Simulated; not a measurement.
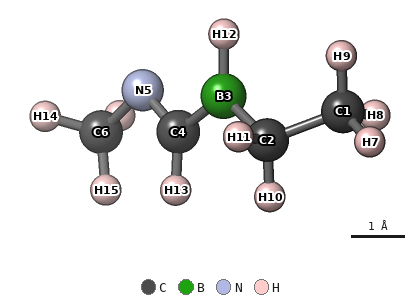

Figure 1. The structure as given in the input (ball-and-stick view, seen at a tilt; atoms are numbered from 1 in the order of the input).

Molecular dynamics, with input and output: C₄H₁₀BN (part 1 of 6)

C₄H₁₀BN, computed with RKS PBE/STO-3G.

It belongs to a series of runs on one base structure; here: dynamics from the start. Figures and captions count atoms from 1; the log counts them from 0 in places.

The input
```yaml
crystal:
  periodic: [false, false, false]
  atoms:
    - { symbol: C, position_ang: [0.165316, -2.132639, 2.041434] }
    - { symbol: C, position_ang: [-0.060894, -0.623556, 1.694201] }
    - { symbol: B, position_ang: [0.626501, -0.16841, 0.348503] }
    - { symbol: C, position_ang: [-0.106451, 0.734284, -0.688119] }
    - { symbol: "N", position_ang: [0.550584, 1.076122, -1.813008] }
    - { symbol: C, position_ang: [-0.2917, 1.952216, -2.748668] }
    - { symbol: H, position_ang: [-0.272737, -2.378265, 3.027987] }
    - { symbol: H, position_ang: [-0.309779, -2.785618, 1.284889] }
    - { symbol: H, position_ang: [1.245172, -2.370692, 2.069661] }
    - { symbol: H, position_ang: [-1.145069, -0.394262, 1.724043] }
    - { symbol: H, position_ang: [0.405944, -0.021987, 2.510298] }
    - { symbol: H, position_ang: [1.73665, -0.500733, 0.114118] }
    - { symbol: H, position_ang: [-1.155928, 1.085155, -0.510606] }
    - { symbol: H, position_ang: [0.270155, 2.895597, -2.922096] }
    - { symbol: H, position_ang: [-1.309544, 2.186014, -2.364609] }
    - { symbol: H, position_ang: [-0.371019, 1.424074, -3.72373] }
basis:
  gaussian: { orbitals: STO-3G }
hamiltonian:
  xc: pbe
md:
  timestep: 0.25
  n_steps: 600
  ensemble: nvt_langevin
  temperature: 700.0
  initial_velocities: maxwell_boltzmann
  seed: 809876
  friction: 0.02
```

Machine: 1 thread of Intel Xeon (Granite Rapids), 12 GiB of memory available, shared host.

Launch command:
```bash
dft run input.yaml --threads 1 --pin off --max-ram 2048MiB --backend cpu --events-out ev --progress --plain --runs-dir out
```

Output
```
Engine: dft, x86_64-unknown-linux-gnu
Functional definition: PBE
  parameter kappa = 0.804
  parameter beta = 0.06672455060314922
  exchange = pbe_x(kappa = kappa, mu = beta*pi^2/3)
  correlation = pbe_c(beta = beta)
608 factors; integrals over basis functions are off by at most 2.4e-5 eV
mean field evaluation 1: about -6388.1189 eV, gradient 1.2e1 eV
mean field evaluation 2: about -6386.4082 eV, gradient 2.7e1 eV
mean field evaluation 4: about -6388.5175 eV, gradient 1.2e0 eV
mean field evaluation 8: about -6388.3109 eV, gradient 5.3e-2 eV
mean field -6388.31094817 eV, -234.7660971926 hartree, gradient 5.7e-5 eV, S^2 0.000000; 0 other end points of the search recorded, 0 dependent functions left out
the calculation of the forces begins
reference -6388.31097811 eV, -234.7660982927 hartree; 23, 23 occupied and 17, 17 virtual orbitals, 608 factors
md step     0: t =     0.00 fs  T =   656.2 K  F+E_penalty+E_count = -6388.31094817 eV  E_kin = 1.357230 eV  (22 SCF iters)
these checks for a lower state are left out or cut short: starts, cluster_reference, orbital_swaps, neighbouring_geometries, increment
608 factors; integrals over basis functions are off by at most 2.4e-5 eV
mean field evaluation 16: about -6388.5084 eV, gradient 1.5e-3 eV
mean field -6388.29765474 eV, -234.7656086682 hartree, gradient 1.8e-5 eV, S^2 0.000000; 0 other end points of the search recorded, 0 dependent functions left out
the calculation of the forces begins
reference -6388.29768472 eV, -234.7656097696 hartree; 23, 23 occupied and 17, 17 virtual orbitals, 608 factors
md step     1: t =     0.25 fs  T =   677.0 K  F+E_penalty+E_count = -6388.29765474 eV  E_kin = 1.400093 eV  (27 SCF iters)
[... from here on the SCF iterations and repeated set-up lines of each step are left out, up to the last step ...]
md step     2: t =     0.50 fs  T =   630.1 K  F+E_penalty+E_count = -6388.25857468 eV  E_kin = 1.303053 eV  (27 SCF iters)
md step     3: t =     0.75 fs  T =   595.7 K  F+E_penalty+E_count = -6388.19654995 eV  E_kin = 1.232102 eV  (27 SCF iters)
md step     4: t =     1.00 fs  T =   524.5 K  F+E_penalty+E_count = -6388.11730190 eV  E_kin = 1.084701 eV  (27 SCF iters)
md step     5: t =     1.25 fs  T =   479.7 K  F+E_penalty+E_count = -6388.02834562 eV  E_kin = 0.992078 eV  (27 SCF iters)
md step     6: t =     1.50 fs  T =   440.2 K  F+E_penalty+E_count = -6387.93484637 eV  E_kin = 0.910333 eV  (27 SCF iters)
md step     7: t =     1.75 fs  T =   376.1 K  F+E_penalty+E_count = -6387.84593385 eV  E_kin = 0.777767 eV  (20 SCF iters)
md step     8: t =     2.00 fs  T =   332.9 K  F+E_penalty+E_count = -6387.76987246 eV  E_kin = 0.688437 eV  (20 SCF iters)
md step     9: t =     2.25 fs  T =   313.3 K  F+E_penalty+E_count = -6387.70851578 eV  E_kin = 0.647870 eV  (20 SCF iters)
md step    10: t =     2.50 fs  T =   295.4 K  F+E_penalty+E_count = -6387.66598259 eV  E_kin = 0.610882 eV  (20 SCF iters)
md step    11: t =     2.75 fs  T =   275.8 K  F+E_penalty+E_count = -6387.64544435 eV  E_kin = 0.570477 eV  (20 SCF iters)
md step    12: t =     3.00 fs  T =   283.6 K  F+E_penalty+E_count = -6387.64458467 eV  E_kin = 0.586575 eV  (20 SCF iters)
md step    13: t =     3.25 fs  T =   293.6 K  F+E_penalty+E_count = -6387.66046894 eV  E_kin = 0.607209 eV  (20 SCF iters)
md step    14: t =     3.50 fs  T =   277.3 K  F+E_penalty+E_count = -6387.68625144 eV  E_kin = 0.573403 eV  (21 SCF iters)
md step    15: t =     3.75 fs  T =   295.3 K  F+E_penalty+E_count = -6387.71705191 eV  E_kin = 0.610796 eV  (21 SCF iters)
md step    16: t =     4.00 fs  T =   308.2 K  F+E_penalty+E_count = -6387.74888622 eV  E_kin = 0.637470 eV  (21 SCF iters)
md step    17: t =     4.25 fs  T =   305.9 K  F+E_penalty+E_count = -6387.77500696 eV  E_kin = 0.632715 eV  (27 SCF iters)
md step    18: t =     4.50 fs  T =   315.0 K  F+E_penalty+E_count = -6387.79498186 eV  E_kin = 0.651566 eV  (24 SCF iters)
md step    19: t =     4.75 fs  T =   341.9 K  F+E_penalty+E_count = -6387.80971765 eV  E_kin = 0.707117 eV  (27 SCF iters)
md step    20: t =     5.00 fs  T =   354.4 K  F+E_penalty+E_count = -6387.81843297 eV  E_kin = 0.732997 eV  (27 SCF iters)
md step    21: t =     5.25 fs  T =   385.0 K  F+E_penalty+E_count = -6387.81845526 eV  E_kin = 0.796333 eV  (27 SCF iters)
md step    22: t =     5.50 fs  T =   382.5 K  F+E_penalty+E_count = -6387.80385511 eV  E_kin = 0.790982 eV  (27 SCF iters)
md step    23: t =     5.75 fs  T =   345.6 K  F+E_penalty+E_count = -6387.77488030 eV  E_kin = 0.714800 eV  (27 SCF iters)
md step    24: t =     6.00 fs  T =   341.7 K  F+E_penalty+E_count = -6387.73504853 eV  E_kin = 0.706705 eV  (27 SCF iters)
md step    25: t =     6.25 fs  T =   308.7 K  F+E_penalty+E_count = -6387.68590495 eV  E_kin = 0.638377 eV  (27 SCF iters)
md step    26: t =     6.50 fs  T =   280.0 K  F+E_penalty+E_count = -6387.63045666 eV  E_kin = 0.579020 eV  (21 SCF iters)
md step    27: t =     6.75 fs  T =   252.6 K  F+E_penalty+E_count = -6387.57197299 eV  E_kin = 0.522378 eV  (21 SCF iters)
md step    28: t =     7.00 fs  T =   223.6 K  F+E_penalty+E_count = -6387.51470983 eV  E_kin = 0.462408 eV  (21 SCF iters)
md step    29: t =     7.25 fs  T =   224.0 K  F+E_penalty+E_count = -6387.46683289 eV  E_kin = 0.463293 eV  (21 SCF iters)
md step    30: t =     7.50 fs  T =   231.2 K  F+E_penalty+E_count = -6387.43330992 eV  E_kin = 0.478096 eV  (21 SCF iters)
md step    31: t =     7.75 fs  T =   247.2 K  F+E_penalty+E_count = -6387.41874710 eV  E_kin = 0.511211 eV  (21 SCF iters)
md step    32: t =     8.00 fs  T =   261.0 K  F+E_penalty+E_count = -6387.42653493 eV  E_kin = 0.539798 eV  (19 SCF iters)
md step    33: t =     8.25 fs  T =   273.7 K  F+E_penalty+E_count = -6387.45346257 eV  E_kin = 0.566099 eV  (19 SCF iters)
md step    34: t =     8.50 fs  T =   300.5 K  F+E_penalty+E_count = -6387.49484692 eV  E_kin = 0.621416 eV  (20 SCF iters)
md step    35: t =     8.75 fs  T =   332.8 K  F+E_penalty+E_count = -6387.54995091 eV  E_kin = 0.688290 eV  (20 SCF iters)
md step    36: t =     9.00 fs  T =   344.8 K  F+E_penalty+E_count = -6387.61529071 eV  E_kin = 0.713087 eV  (20 SCF iters)
md step    37: t =     9.25 fs  T =   369.6 K  F+E_penalty+E_count = -6387.68597959 eV  E_kin = 0.764488 eV  (27 SCF iters)
md step    38: t =     9.50 fs  T =   370.1 K  F+E_penalty+E_count = -6387.75279851 eV  E_kin = 0.765458 eV  (27 SCF iters)
md step    39: t =     9.75 fs  T =   411.6 K  F+E_penalty+E_count = -6387.81105481 eV  E_kin = 0.851234 eV  (24 SCF iters)
md step    40: t =    10.00 fs  T =   459.5 K  F+E_penalty+E_count = -6387.85730161 eV  E_kin = 0.950220 eV  (27 SCF iters)
md step    41: t =    10.25 fs  T =   472.1 K  F+E_penalty+E_count = -6387.88302621 eV  E_kin = 0.976449 eV  (27 SCF iters)
md step    42: t =    10.50 fs  T =   493.1 K  F+E_penalty+E_count = -6387.88488721 eV  E_kin = 1.019721 eV  (27 SCF iters)
md step    43: t =    10.75 fs  T =   474.6 K  F+E_penalty+E_count = -6387.86456918 eV  E_kin = 0.981450 eV  (27 SCF iters)
md step    44: t =    11.00 fs  T =   452.1 K  F+E_penalty+E_count = -6387.82478534 eV  E_kin = 0.935069 eV  (27 SCF iters)
md step    45: t =    11.25 fs  T =   470.7 K  F+E_penalty+E_count = -6387.76891767 eV  E_kin = 0.973506 eV  (27 SCF iters)
md step    46: t =    11.50 fs  T =   460.6 K  F+E_penalty+E_count = -6387.69945005 eV  E_kin = 0.952695 eV  (27 SCF iters)
md step    47: t =    11.75 fs  T =   420.8 K  F+E_penalty+E_count = -6387.62414765 eV  E_kin = 0.870224 eV  (27 SCF iters)
md step    48: t =    12.00 fs  T =   383.7 K  F+E_penalty+E_count = -6387.55501509 eV  E_kin = 0.793474 eV  (27 SCF iters)
md step    49: t =    12.25 fs  T =   364.0 K  F+E_penalty+E_count = -6387.50349272 eV  E_kin = 0.752814 eV  (21 SCF iters)
md step    50: t =    12.50 fs  T =   342.4 K  F+E_penalty+E_count = -6387.47609431 eV  E_kin = 0.708233 eV  (21 SCF iters)
md step    51: t =    12.75 fs  T =   353.9 K  F+E_penalty+E_count = -6387.47213108 eV  E_kin = 0.731904 eV  (21 SCF iters)
md step    52: t =    13.00 fs  T =   393.3 K  F+E_penalty+E_count = -6387.49162155 eV  E_kin = 0.813478 eV  (21 SCF iters)
md step    53: t =    13.25 fs  T =   420.6 K  F+E_penalty+E_count = -6387.52801921 eV  E_kin = 0.869953 eV  (21 SCF iters)
md step    54: t =    13.50 fs  T =   441.7 K  F+E_penalty+E_count = -6387.57474831 eV  E_kin = 0.913433 eV  (28 SCF iters)
md step    55: t =    13.75 fs  T =   471.9 K  F+E_penalty+E_count = -6387.62654235 eV  E_kin = 0.975869 eV  (28 SCF iters)
md step    56: t =    14.00 fs  T =   496.7 K  F+E_penalty+E_count = -6387.67543578 eV  E_kin = 1.027223 eV  (28 SCF iters)
md step    57: t =    14.25 fs  T =   537.9 K  F+E_penalty+E_count = -6387.71671971 eV  E_kin = 1.112516 eV  (28 SCF iters)
md step    58: t =    14.50 fs  T =   553.3 K  F+E_penalty+E_count = -6387.74756803 eV  E_kin = 1.144328 eV  (24 SCF iters)
md step    59: t =    14.75 fs  T =   576.6 K  F+E_penalty+E_count = -6387.76392026 eV  E_kin = 1.192516 eV  (27 SCF iters)
md step    60: t =    15.00 fs  T =   563.6 K  F+E_penalty+E_count = -6387.76397212 eV  E_kin = 1.165632 eV  (27 SCF iters)
md step    61: t =    15.25 fs  T =   570.6 K  F+E_penalty+E_count = -6387.74552200 eV  E_kin = 1.180041 eV  (27 SCF iters)
md step    62: t =    15.50 fs  T =   545.9 K  F+E_penalty+E_count = -6387.70918052 eV  E_kin = 1.128916 eV  (28 SCF iters)
md step    63: t =    15.75 fs  T =   527.9 K  F+E_penalty+E_count = -6387.65924328 eV  E_kin = 1.091735 eV  (28 SCF iters)
md step    64: t =    16.00 fs  T =   519.6 K  F+E_penalty+E_count = -6387.59853428 eV  E_kin = 1.074712 eV  (27 SCF iters)
md step    65: t =    16.25 fs  T =   465.0 K  F+E_penalty+E_count = -6387.53108129 eV  E_kin = 0.961665 eV  (29 SCF iters)
md step    66: t =    16.50 fs  T =   416.3 K  F+E_penalty+E_count = -6387.46174624 eV  E_kin = 0.860963 eV  (28 SCF iters)
md step    67: t =    16.75 fs  T =   380.8 K  F+E_penalty+E_count = -6387.39317473 eV  E_kin = 0.787555 eV  (28 SCF iters)
md step    68: t =    17.00 fs  T =   349.0 K  F+E_penalty+E_count = -6387.32712208 eV  E_kin = 0.721831 eV  (21 SCF iters)
md step    69: t =    17.25 fs  T =   319.1 K  F+E_penalty+E_count = -6387.27217807 eV  E_kin = 0.659847 eV  (23 SCF iters)
md step    70: t =    17.50 fs  T =   294.1 K  F+E_penalty+E_count = -6387.23860007 eV  E_kin = 0.608291 eV  (21 SCF iters)
md step    71: t =    17.75 fs  T =   281.7 K  F+E_penalty+E_count = -6387.22339865 eV  E_kin = 0.582570 eV  (22 SCF iters)
md step    72: t =    18.00 fs  T =   292.2 K  F+E_penalty+E_count = -6387.22510110 eV  E_kin = 0.604370 eV  (21 SCF iters)
md step    73: t =    18.25 fs  T =   329.3 K  F+E_penalty+E_count = -6387.24575062 eV  E_kin = 0.681137 eV  (22 SCF iters)
md step    74: t =    18.50 fs  T =   334.6 K  F+E_penalty+E_count = -6387.28187021 eV  E_kin = 0.692032 eV  (22 SCF iters)
md step    75: t =    18.75 fs  T =   346.5 K  F+E_penalty+E_count = -6387.33060866 eV  E_kin = 0.716551 eV  (22 SCF iters)
md step    76: t =    19.00 fs  T =   377.6 K  F+E_penalty+E_count = -6387.38924922 eV  E_kin = 0.780938 eV  (29 SCF iters)
md step    77: t =    19.25 fs  T =   426.8 K  F+E_penalty+E_count = -6387.45276521 eV  E_kin = 0.882640 eV  (24 SCF iters)
md step    78: t =    19.50 fs  T =   446.8 K  F+E_penalty+E_count = -6387.51195790 eV  E_kin = 0.923978 eV  (29 SCF iters)
md step    79: t =    19.75 fs  T =   492.4 K  F+E_penalty+E_count = -6387.56010657 eV  E_kin = 1.018271 eV  (29 SCF iters)
md step    80: t =    20.00 fs  T =   510.3 K  F+E_penalty+E_count = -6387.59061407 eV  E_kin = 1.055384 eV  (29 SCF iters)
md step    81: t =    20.25 fs  T =   538.5 K  F+E_penalty+E_count = -6387.59865011 eV  E_kin = 1.113757 eV  (29 SCF iters)
md step    82: t =    20.50 fs  T =   509.3 K  F+E_penalty+E_count = -6387.58139471 eV  E_kin = 1.053391 eV  (28 SCF iters)
md step    83: t =    20.75 fs  T =   493.4 K  F+E_penalty+E_count = -6387.53803469 eV  E_kin = 1.020478 eV  (28 SCF iters)
md step    84: t =    21.00 fs  T =   470.6 K  F+E_penalty+E_count = -6387.47541267 eV  E_kin = 0.973274 eV  (29 SCF iters)
md step    85: t =    21.25 fs  T =   451.9 K  F+E_penalty+E_count = -6387.40133305 eV  E_kin = 0.934696 eV  (28 SCF iters)
md step    86: t =    21.50 fs  T =   421.6 K  F+E_penalty+E_count = -6387.32485112 eV  E_kin = 0.871895 eV  (28 SCF iters)
md step    87: t =    21.75 fs  T =   394.9 K  F+E_penalty+E_count = -6387.25831847 eV  E_kin = 0.816767 eV  (28 SCF iters)
md step    88: t =    22.00 fs  T =   404.6 K  F+E_penalty+E_count = -6387.21367753 eV  E_kin = 0.836688 eV  (21 SCF iters)
md step    89: t =    22.25 fs  T =   397.3 K  F+E_penalty+E_count = -6387.20024360 eV  E_kin = 0.821684 eV  (21 SCF iters)
md step    90: t =    22.50 fs  T =   423.4 K  F+E_penalty+E_count = -6387.21805689 eV  E_kin = 0.875688 eV  (20 SCF iters)
md step    91: t =    22.75 fs  T =   421.8 K  F+E_penalty+E_count = -6387.26545816 eV  E_kin = 0.872283 eV  (21 SCF iters)
md step    92: t =    23.00 fs  T =   451.6 K  F+E_penalty+E_count = -6387.33846184 eV  E_kin = 0.934025 eV  (29 SCF iters)
md step    93: t =    23.25 fs  T =   498.3 K  F+E_penalty+E_count = -6387.42940375 eV  E_kin = 1.030605 eV  (28 SCF iters)
md step    94: t =    23.50 fs  T =   554.5 K  F+E_penalty+E_count = -6387.52734537 eV  E_kin = 1.146897 eV  (29 SCF iters)
md step    95: t =    23.75 fs  T =   611.2 K  F+E_penalty+E_count = -6387.62209469 eV  E_kin = 1.264076 eV  (25 SCF iters)
md step    96: t =    24.00 fs  T =   631.5 K  F+E_penalty+E_count = -6387.70265236 eV  E_kin = 1.306071 eV  (27 SCF iters)
md step    97: t =    24.25 fs  T =   684.0 K  F+E_penalty+E_count = -6387.76028357 eV  E_kin = 1.414614 eV  (27 SCF iters)
md step    98: t =    24.50 fs  T =   703.2 K  F+E_penalty+E_count = -6387.79416599 eV  E_kin = 1.454291 eV  (27 SCF iters)
md step    99: t =    24.75 fs  T =   694.6 K  F+E_penalty+E_count = -6387.80386941 eV  E_kin = 1.436477 eV  (28 SCF iters)
md step   100: t =    25.00 fs  T =   700.4 K  F+E_penalty+E_count = -6387.79040435 eV  E_kin = 1.448536 eV  (27 SCF iters)
md step   101: t =    25.25 fs  T =   695.9 K  F+E_penalty+E_count = -6387.75673686 eV  E_kin = 1.439271 eV  (27 SCF iters)
md step   102: t =    25.50 fs  T =   674.6 K  F+E_penalty+E_count = -6387.70557659 eV  E_kin = 1.395202 eV  (28 SCF iters)
md step   103: t =    25.75 fs  T =   632.5 K  F+E_penalty+E_count = -6387.64251083 eV  E_kin = 1.308175 eV  (28 SCF iters)
md step   104: t =    26.00 fs  T =   609.5 K  F+E_penalty+E_count = -6387.57209742 eV  E_kin = 1.260533 eV  (27 SCF iters)
md step   105: t =    26.25 fs  T =   550.9 K  F+E_penalty+E_count = -6387.49937749 eV  E_kin = 1.139421 eV  (27 SCF iters)
md step   106: t =    26.50 fs  T =   526.0 K  F+E_penalty+E_count = -6387.43050616 eV  E_kin = 1.087858 eV  (28 SCF iters)
md step   107: t =    26.75 fs  T =   514.0 K  F+E_penalty+E_count = -6387.36538415 eV  E_kin = 1.063036 eV  (28 SCF iters)
md step   108: t =    27.00 fs  T =   519.3 K  F+E_penalty+E_count = -6387.30966342 eV  E_kin = 1.073928 eV  (28 SCF iters)
md step   109: t =    27.25 fs  T =   517.7 K  F+E_penalty+E_count = -6387.26999033 eV  E_kin = 1.070665 eV  (27 SCF iters)
md step   110: t =    27.50 fs  T =   498.2 K  F+E_penalty+E_count = -6387.25064717 eV  E_kin = 1.030405 eV  (28 SCF iters)
md step   111: t =    27.75 fs  T =   519.3 K  F+E_penalty+E_count = -6387.25127152 eV  E_kin = 1.074045 eV  (29 SCF iters)
md step   112: t =    28.00 fs  T =   525.0 K  F+E_penalty+E_count = -6387.27053924 eV  E_kin = 1.085839 eV  (28 SCF iters)
md step   113: t =    28.25 fs  T =   553.0 K  F+E_penalty+E_count = -6387.30607847 eV  E_kin = 1.143709 eV  (29 SCF iters)
md step   114: t =    28.50 fs  T =   550.9 K  F+E_penalty+E_count = -6387.35041254 eV  E_kin = 1.139394 eV  (25 SCF iters)
md step   115: t =    28.75 fs  T =   584.0 K  F+E_penalty+E_count = -6387.39621763 eV  E_kin = 1.207907 eV  (27 SCF iters)
md step   116: t =    29.00 fs  T =   589.2 K  F+E_penalty+E_count = -6387.43484894 eV  E_kin = 1.218605 eV  (27 SCF iters)
md step   117: t =    29.25 fs  T =   600.5 K  F+E_penalty+E_count = -6387.46157786 eV  E_kin = 1.241975 eV  (27 SCF iters)
md step   118: t =    29.50 fs  T =   597.1 K  F+E_penalty+E_count = -6387.47319178 eV  E_kin = 1.234990 eV  (27 SCF iters)
md step   119: t =    29.75 fs  T =   566.3 K  F+E_penalty+E_count = -6387.46633903 eV  E_kin = 1.171260 eV  (27 SCF iters)
md step   120: t =    30.00 fs  T =   553.0 K  F+E_penalty+E_count = -6387.44367712 eV  E_kin = 1.143794 eV  (27 SCF iters)
md step   121: t =    30.25 fs  T =   539.8 K  F+E_penalty+E_count = -6387.40457775 eV  E_kin = 1.116416 eV  (27 SCF iters)
md step   122: t =    30.50 fs  T =   516.6 K  F+E_penalty+E_count = -6387.34876706 eV  E_kin = 1.068421 eV  (28 SCF iters)
md step   123: t =    30.75 fs  T =   464.8 K  F+E_penalty+E_count = -6387.28262747 eV  E_kin = 0.961363 eV  (27 SCF iters)
md step   124: t =    31.00 fs  T =   424.8 K  F+E_penalty+E_count = -6387.21477522 eV  E_kin = 0.878616 eV  (27 SCF iters)
md step   125: t =    31.25 fs  T =   379.1 K  F+E_penalty+E_count = -6387.15463136 eV  E_kin = 0.784106 eV  (28 SCF iters)
md step   126: t =    31.50 fs  T =   372.5 K  F+E_penalty+E_count = -6387.10489962 eV  E_kin = 0.770414 eV  (27 SCF iters)
md step   127: t =    31.75 fs  T =   366.6 K  F+E_penalty+E_count = -6387.06921577 eV  E_kin = 0.758148 eV  (27 SCF iters)
md step   128: t =    32.00 fs  T =   375.5 K  F+E_penalty+E_count = -6387.05568964 eV  E_kin = 0.776502 eV  (27 SCF iters)
```

The PBE/STO-3G dynamics run behind this (16 atoms in its input) needed 17 min of wall time on one thread of Intel Xeon 6975P-C (Granite Rapids). The machine was shared with other jobs. The program was a development build.
